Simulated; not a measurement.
# Calculations on BSi2NH7F

**1. Relaxation**

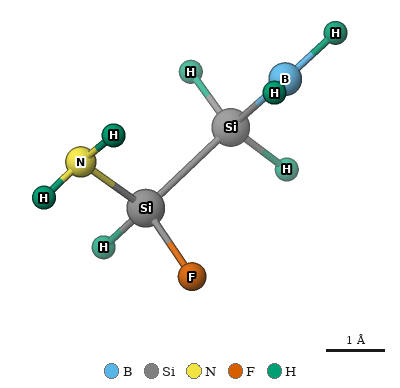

Starting structure of BSi₂NH₇F. Style: ball-and-stick. Shown from a free direction.

The run was meant to prepare an end point of a later path (hydrogen shift) calculation, from a guessed geometry; whether the relaxed structure still is that end point isn't judged here.

All numbers below come from an electronic-structure code, RHF/cc-pVDZ.

Input
```yaml
crystal:
  periodic: [false, false, false]
  atoms:
    - { symbol: B, position_ang: [-0.9711, 1.1656, 1.4371] }
    - { symbol: Si, position_ang: [-0.8251, 0.9503, -0.4875] }
    - { symbol: Si, position_ang: [0.832, -0.4576, -0.8846] }
    - { symbol: "N", position_ang: [0.5901, -2.0182, -0.0906] }
    - { symbol: F, position_ang: [2.2913, 0.1763, -0.2548] }
    - { symbol: H, position_ang: [-0.2986, 0.6662, 2.173] }
    - { symbol: H, position_ang: [-1.8356, 1.9286, 1.8436] }
    - { symbol: H, position_ang: [-2.0255, 0.4099, -1.0439] }
    - { symbol: H, position_ang: [-0.531, 2.2616, -1.0864] }
    - { symbol: H, position_ang: [1.0188, -0.6557, -2.2962] }
    - { symbol: H, position_ang: [1.3361, -2.6396, -0.2339] }
    - { symbol: H, position_ang: [0.4957, -1.8426, 0.9582] }
basis:
  gaussian: { orbitals: cc-pVDZ }
hamiltonian:
  xc: hf
relax:
  f_tol: 0.02
  max_steps: 50
```

Run as
```bash
dft run input.yaml --threads 2 --pin off --max-ram 3072MiB --backend cpu --events-out ev --progress --plain --runs-dir out
```

### Predict the outcome.

The largest move after the best rigid fit is that of H7, 1.24 Å. Largest moves by element: H 1.24 Å, F 0.23 Å, B 0.22 Å, N 0.19 Å, Si 0.14 Å. Near-neighbour distances that change, for instance: Si2–Si3 2.210 → 2.370 Å, B1–Si2 1.942 → 2.041 Å, B1–H6 1.115 → 1.201 Å, N4–H12 1.068 → 1.003 Å. Bond angles that change, for instance: Si3–N4–H12 107.9° → 120.3°, Si3–N4–H11 112.9° → 119.5°, N4–Si3–F5 106.2° → 112.3°. Among other motions, groups turn about B1–Si2 by about 75°. The energy falls by 17.8 kcal/mol in 26 accepted moves (29 points after the start). Largest force component: 2.7 eV/Å at the start, 0.016 eV/Å at the end. The line search rejected the trial steps at points 7, 10, 17 of the run, counted from 0. The forces were under the threshold at step 21 (counted from 0), but the run went on from there.

The structure at the end:

```xyz
12

B    -1.0141    1.3600    1.5297
Si   -0.9516    0.9064   -0.4598
Si    0.9594   -0.4394   -0.8530
N     0.7522   -2.0132   -0.1858
F     2.2192    0.3743   -0.1599
H    -1.3329    0.5220    2.3291
H    -0.7053    2.4400    1.9461
H    -2.1572    0.1306   -0.8740
H    -0.8562    2.1164   -1.3254
H     1.3451   -0.6000   -2.2730
H     1.4316   -2.7258   -0.3814
H     0.3870   -2.1264    0.7415
```

The end point in the same view:

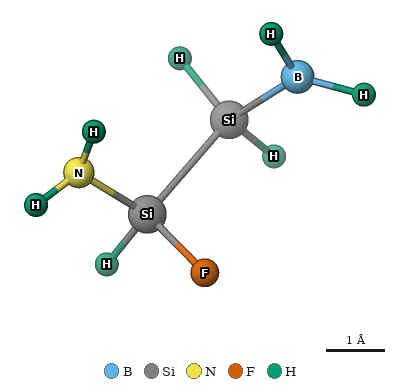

Limits of the set-up: Hartree-Fock leaves out electron correlation.

**2. Relaxation**

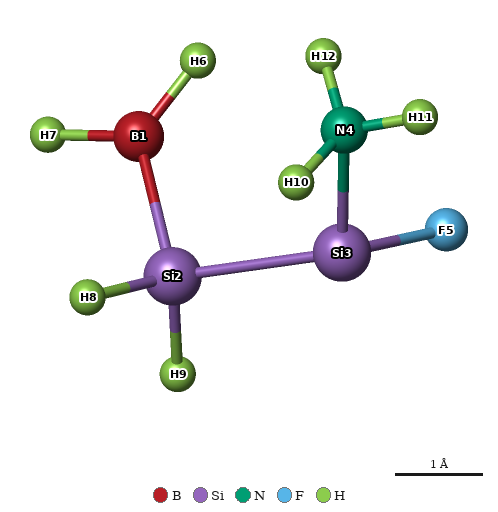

BSi2NH7F, before the relaxation. A ball-and-stick model, seen from a free direction.

The run was meant to prepare an end point of a later path (hydrogen shift) calculation, from a guessed geometry; whether the relaxed structure still is that end point isn't judged here.

Method: RHF/cc-pVDZ.

Input
```yaml
crystal:
  periodic: [false, false, false]
  atoms:
    - { symbol: B, position_ang: [-0.9711, 1.1656, 1.4371] }
    - { symbol: Si, position_ang: [-0.8251, 0.9503, -0.4875] }
    - { symbol: Si, position_ang: [0.832, -0.4576, -0.8846] }
    - { symbol: "N", position_ang: [0.5901, -2.0182, -0.0906] }
    - { symbol: F, position_ang: [2.2913, 0.1763, -0.2548] }
    - { symbol: H, position_ang: [-0.2986, 0.6662, 2.173] }
    - { symbol: H, position_ang: [-1.8356, 1.9286, 1.8436] }
    - { symbol: H, position_ang: [-2.0255, 0.4099, -1.0439] }
    - { symbol: H, position_ang: [-0.531, 2.2616, -1.0864] }
    - { symbol: H, position_ang: [-0.10172, -2.16853, -0.85243] }
    - { symbol: H, position_ang: [1.3361, -2.6396, -0.2339] }
    - { symbol: H, position_ang: [0.4957, -1.8426, 0.9582] }
basis:
  gaussian: { orbitals: cc-pVDZ }
hamiltonian:
  xc: hf
relax:
  f_tol: 0.02
  max_steps: 50
```

Run as
```bash
dft run input.yaml --threads 2 --pin off --max-ram 3072MiB --backend cpu --events-out ev --progress --plain --runs-dir out
```

Q: What does the optimiser find from here?

A: The atom that moves furthest after the best rigid fit is H7 (1.37 Å). By element the largest moves are H 1.37 Å, F 0.92 Å, Si 0.64 Å, N 0.24 Å, B 0.20 Å. Among the contacts that change: Si3–H10 1.949 → 2.686 Å, Si3–N4 1.768 → 2.118 Å, Si2–Si3 2.210 → 2.467 Å, B1–H6 1.115 → 1.204 Å. Bond angles that change, for instance: Si3–N4–H10 83.7° → 113.6°, H10–N4–H12 133.2° → 107.8°, Si2–Si3–N4 112.3° → 90.1°. Among other motions, groups turn about B1–Si2 by about 85°. Over 26 accepted moves (28 points after the start) the energy falls by 3.038 eV. The largest force component goes from 5.9 to 0.0084 eV/Å. The line search rejected the trial steps at points 14, 18 of the run, counted from 0. The forces were under the threshold at step 25 (counted from 0), but the run went on from there.

Step by step:

```csv
step,"E − E(0), eV","largest force component, eV/Å",note
0,0.0000,5.8649,
1,-1.5726,3.1253,
2,-2.4474,1.6351,
3,-2.7428,1.3482,
4,-2.8653,0.7433,
5,-2.8980,0.3552,
6,-2.9161,0.5854,
7,-2.9260,0.5267,
8,-2.9603,0.2364,
9,-2.9752,0.3097,
10,-2.9806,0.5836,
11,-3.0022,0.2124,
12,-3.0083,0.1191,
13,-3.0147,0.0767,
14,-3.0139,0.4273,rejected
15,-3.0217,0.0692,
16,-3.0264,0.1416,
17,-3.0269,0.2533,
18,-3.0247,0.3130,rejected
19,-3.0318,0.1283,
20,-3.0332,0.0974,
21,-3.0359,0.0939,
22,-3.0362,0.0875,
23,-3.0367,0.0660,
24,-3.0372,0.0248,
25,-3.0374,0.0171,
26,-3.0375,0.0418,
27,-3.0377,0.0272,
28,-3.0378,0.0084,
```

The structure at the end:

```xyz
12

B    -0.8465    1.3164    1.4462
Si   -0.8991    0.9188   -0.5422
Si    1.3194   -0.0621   -0.9911
N     0.6255   -1.9454   -0.3156
F     1.9145    0.1751    0.5793
H    -1.0358    0.4371    2.2466
H    -0.5430    2.3931    1.8806
H    -1.9597   -0.0976   -0.8686
H    -1.1737    2.1145   -1.3934
H    -0.1386   -2.3142   -0.8621
H     1.3758   -2.6189   -0.3468
H     0.3177   -1.8848    0.6448
```

The end point in the same view:

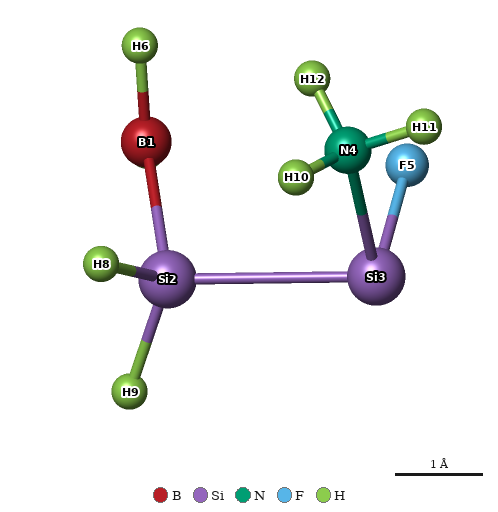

Limits of the set-up: Hartree-Fock leaves out electron correlation.

**3. Path**

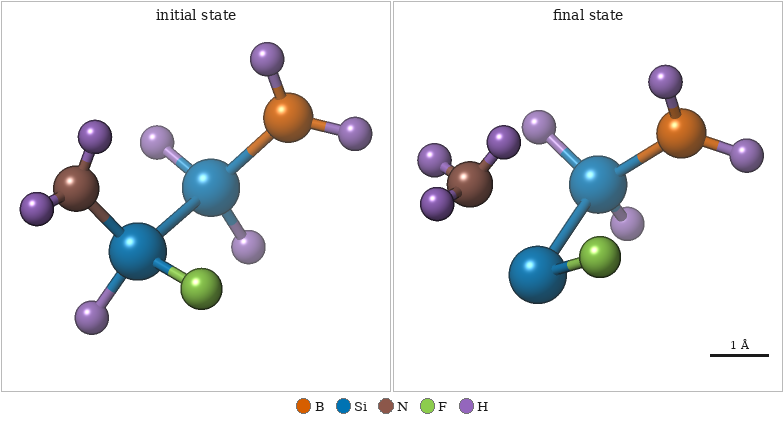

The two relaxed end points of a path for BSi2NH7F. Style: ball-and-stick. Shown from a free direction.

The calculation used RHF/cc-pVDZ.

Run with 7 movable images; climbing image; force threshold 0.05 eV/Å; iteration limit 60.

Start:
```xyz
12

B    -1.0274    1.3534    1.5266
Si   -0.9611    0.8953   -0.4617
Si    0.9634   -0.4319   -0.8523
N     0.7727   -2.0059   -0.1809
F     2.2151    0.3966   -0.1620
H    -1.3372    0.5143    2.3284
H    -0.7295    2.4377    1.9400
H    -2.1588    0.1060   -0.8733
H    -0.8786    2.1039   -1.3305
H     1.3501   -0.5922   -2.2721
H     1.4593   -2.7121   -0.3749
H     0.4091   -2.1204    0.7469
```

End:
```xyz
12

B    -0.9033    1.2595    1.4156
Si   -0.8258    1.0655   -0.6021
Si    1.4650    0.2481   -1.0133
N     0.8418   -1.7269   -0.5709
F     1.9600    0.3527    0.6056
H    -1.0864    0.2945    2.1119
H    -0.6844    2.2998    1.9721
H    -1.8087    0.0361   -1.0905
H    -1.1201    2.3269   -1.3450
H     0.1303   -2.0755   -1.1959
H     1.6292   -2.3553   -0.6242
H     0.4794   -1.7805    0.3707
```

**What barrier does the band find between them, and by what path?**

The highest point, image 4, lies 3.90 eV above the start and 2.43 eV above the end; the end is at +1.47 eV relative to the start. A hydrogen atom shifts from one atom to another. Breaking: Si3–H10 (1.48 → 1.62 at the top → 2.69 Å). Forming: N4–H10 (2.59 → 1.38 at the top → 1.01 Å). The band converged in 35 iterations, with a climbing image at the top. At the top, the vibrational analysis gives one imaginary mode (2042i cm⁻¹), as a transition state must have.

Energies of the converged images:

| image | path (Å) | E (eV) |
| --- | --- | --- |
| 0 | 0.00 | 0.000 |
| 1 | 0.52 | 0.030 |
| 2 | 1.05 | 0.355 |
| 3 | 1.57 | 1.922 |
| 4 | 2.09 | 3.899 |
| 5 | 2.68 | 2.006 |
| 6 | 3.27 | 1.506 |
| 7 | 3.87 | 1.476 |
| 8 | 4.46 | 1.470 |

The geometry at the top of the path:

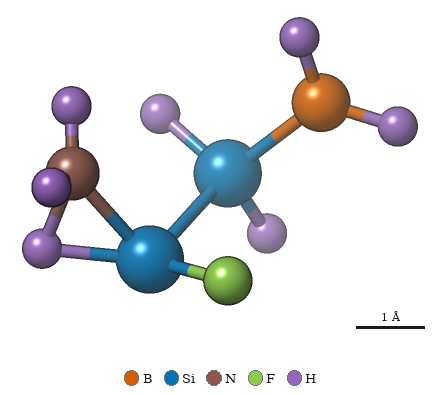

Limits of the set-up: Hartree-Fock leaves out electron correlation.

Cost: 7.6 min on 2 threads of Intel(R) Xeon(R) CPU @ 2.60GHz (Ice Lake) (shared host), peak memory 0.28 GiB.
